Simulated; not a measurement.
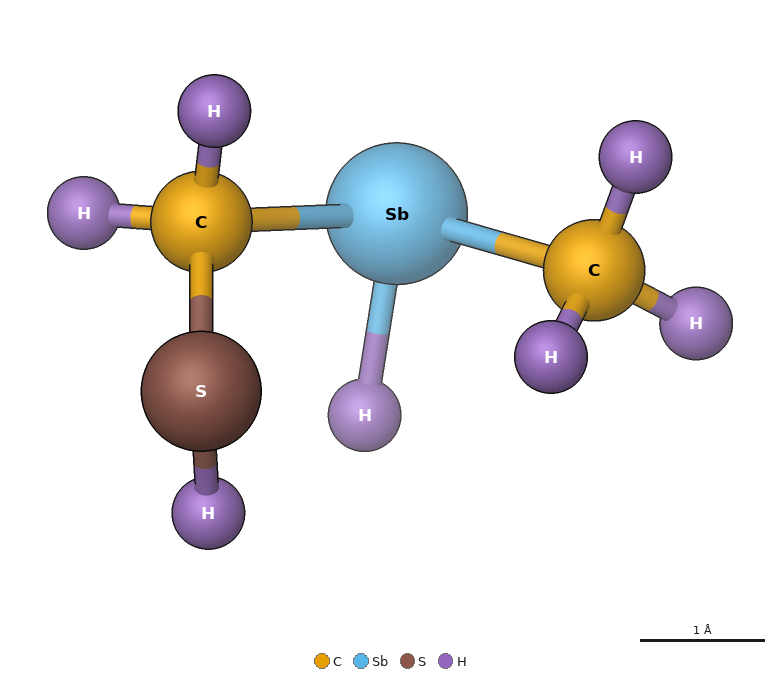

Atoms fade into the background with distance from the viewer. The computed structure is the end point of a PBE0-D4/def2-TZVP optimisation. No frequency run is at hand to confirm it as a minimum. Masses are those of the most abundant isotopes; constants are for the rigid equilibrium geometry.

What kind of rotor is it, and what are its rotational constants in cm⁻¹?

An asymmetric top (C1): A = 0.185, B = 0.0498, C = 0.0421 cm⁻¹. Ray's parameter κ is −0.89, close to the prolate limit.

The PBE0-D4/def2-TZVP relaxation behind this (11 atoms in its input) took 36 s (wall time) on 4 threads of Arm Neoverse V2. The host was shared with other jobs. The program was a development build.
